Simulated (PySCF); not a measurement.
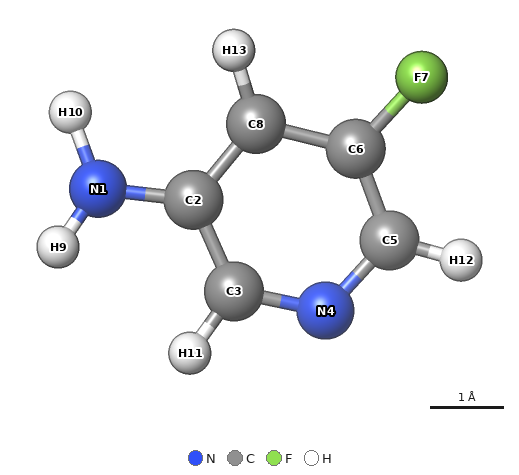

*The input geometry (ball-and-stick view, seen on its broad side; atoms are numbered from 1 in the order of the input).*

Bond lengths as drawn: C–C 1.36 to 1.43 Å, C–F 1.38 Å, C–H 1.03 to 1.10 Å, C–N 1.30 to 1.33 Å and H–N 1.00 to 1.14 Å.

**NMR shielding calculation, with input and output: C5H5FN2**

- system: C5H5FN2
- method: GIAO PBE0/pcSseg-1 NMR shielding, non-relativistic, gas phase (PySCF 2.14.0)

The geometry comes from this level: GFN2-xTB, normal-mode sample at 300 K. It belongs to a series of runs on one base structure; here: normal-mode sample 1 at 300 K. Figures and captions count atoms from 1; the log counts them from 0 in places.

**The input**
```
{"job": {"kind": "nmr", "xc": "PBE0", "basis": "pcSseg-1"}, "charge": 0, "multiplicity": 1}
N      2.132536     0.296902     0.037191
C      0.819860     0.068256    -0.007821
C      0.313435    -0.988327    -0.757106
N     -0.926328    -1.381587    -0.770861
C     -1.849738    -0.718163    -0.100077
C     -1.448855     0.409640     0.555060
F     -2.428760     1.285579     0.985686
C     -0.091281     0.836405     0.660894
H      2.700204    -0.159442    -0.650946
H      2.481788     1.109133     0.749157
H      0.946648    -1.520305    -1.424640
H     -2.832460    -0.980966    -0.273710
H      0.150691     1.822009     1.081314
```

The first line tells a small driver script what to run in PySCF; the rest is the geometry in Å.

Launched with:
```bash
OMP_NUM_THREADS=1 python <driver script> task.json out
```

**Output**
```
coarse grid: 11744 points
cycle   1  E = -402.2501970647  dE =  1.608e+00  |g| = 5.319e-01  |ddm| = 3.561e+00
cycle   2  E = -402.2122094952  dE =  3.799e-02  |g| = 7.305e-01  |ddm| = 1.282e+00
cycle   3  E = -402.3072173057  dE = -9.501e-02  |g| = 1.126e-01  |ddm| = 7.261e-01
cycle   4  E = -402.3098230889  dE = -2.606e-03  |g| = 4.582e-02  |ddm| = 1.334e-01
cycle   5  E = -402.3102920065  dE = -4.689e-04  |g| = 1.437e-02  |ddm| = 5.909e-02
cycle   6  E = -402.3103380551  dE = -4.605e-05  |g| = 3.741e-03  |ddm| = 1.820e-02
cycle   7  E = -402.3103406662  dE = -2.611e-06  |g| = 1.326e-03  |ddm| = 3.943e-03
final grid: 116488 points
cycle   8  E = -402.3597252117  dE = -3.699e-05  |g| = 8.351e-03  |ddm| = 3.801e-02
cycle   9  E = -402.3597130370  dE =  1.217e-05  |g| = 1.192e-02  |ddm| = 1.903e-02
cycle  10  E = -402.3597402642  dE = -2.723e-05  |g| = 1.578e-03  |ddm| = 1.079e-02
cycle  11  E = -402.3597407458  dE = -4.816e-07  |g| = 4.028e-04  |ddm| = 1.583e-03
cycle  12  E = -402.3597407782  dE = -3.237e-08  |g| = 1.937e-04  |ddm| = 5.935e-04
cycle  13  E = -402.3597407866  dE = -8.418e-09  |g| = 2.151e-05  |ddm| = 2.054e-04
cycle  14  E = -402.3597407867  dE = -7.708e-11  |g| = 1.056e-05  |ddm| = 2.329e-05
```

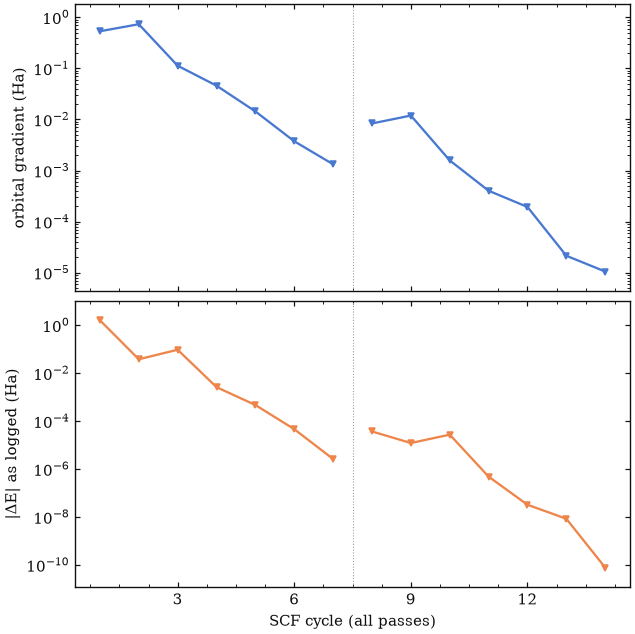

*Convergence of the self-consistent field: orbital gradient and size of the energy change against the SCF cycle. The dotted line marks the change from a coarse to the final integration grid.*

The first 7 cycles use a coarse grid, the final grid takes over at cycle 8, and the field converges after 14 cycles in all.

```
converged SCF energy = -402.3597407867

GIAO shielding tensors (ppm)
atom      isotropic    diamagn.    paramagn.     s11        s22        s33       span
  0 N      177.149     322.373    -145.224    135.078    156.502    239.867    104.789
  1 C       42.167     258.294    -216.127    -42.861     15.313    154.049    196.910
  2 C       56.147     250.433    -194.286    -26.333     57.453    137.321    163.655
  3 N     -103.923     331.429    -435.352   -442.759   -176.144    307.135    749.894
  4 C       59.132     254.409    -195.277    -25.973     57.560    145.810    171.784
  5 C        8.860     253.479    -244.619    -76.767     24.339     79.008    155.775
  6 F      290.773     475.743    -184.970    213.082    310.594    348.642    135.560
  7 C       77.446     255.065    -177.619     10.869     67.538    153.932    143.063
  8 H       27.036      32.120      -5.084     21.006     25.805     34.297     13.291
  9 H       24.571      26.639      -2.068     17.912     24.856     30.946     13.034
 10 H       24.205      31.849      -7.645     19.860     24.337     28.417      8.557
 11 H       24.189      30.898      -6.709     21.034     23.601     27.932      6.898
 12 H       24.828      31.049      -6.221     21.428     24.665     28.391      6.963
```

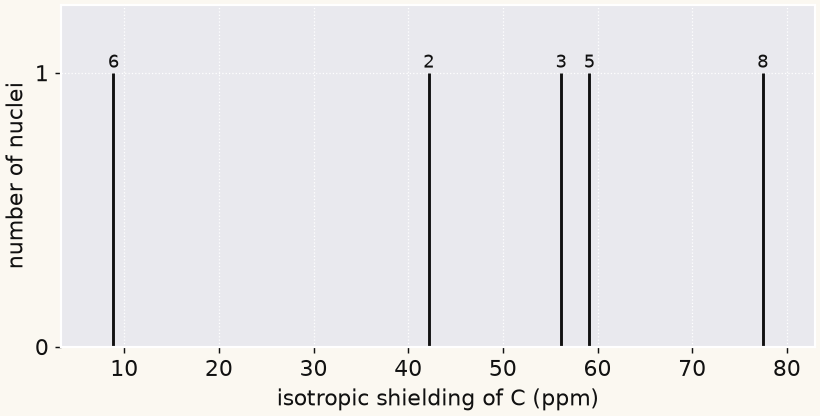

*Isotropic shieldings of the carbon nuclei in this fixed geometry, labelled by atom number; shielding grows to the right, so chemical shift grows to the left.*

The least shielded is C6 (8.9 ppm), the most shielded C8 (77.4 ppm).

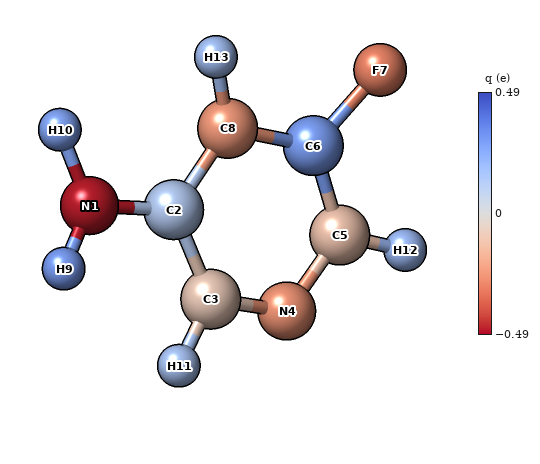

*IAO charges, as the colour of each atom (ball-and-stick view, seen at a tilt; atoms are numbered from 1 in the order of the input).*

By element: N −0.46 to −0.25, C −0.24 to +0.28, F −0.29 and H +0.15 to +0.28 e.

**Results in brief**

```json
{"quantity": "outcome", "value": "converged"}
{"quantity": "total energy", "value": "−402.359741 hartree"}
{"quantity": "HOMO", "value": "−6.39 eV"}
{"quantity": "LUMO", "value": "−0.69 eV"}
{"quantity": "dipole moment", "value": "4.27 D"}
{"quantity": "isotropic shielding, N", "value": "−103.9 to 177.1 ppm"}
{"quantity": "isotropic shielding, C", "value": "8.9 to 77.4 ppm"}
{"quantity": "isotropic shielding, F", "value": "290.8 ppm"}
{"quantity": "isotropic shielding, H", "value": "24.2 to 27.0 ppm"}
{"quantity": "hardware", "value": "1 CPU thread, shared host"}
{"quantity": "wall time", "value": "32 s"}
{"quantity": "peak memory", "value": "0.73 GiB"}
```

Hardware used: one thread of Arm Neoverse N1. The machine was shared with other jobs.
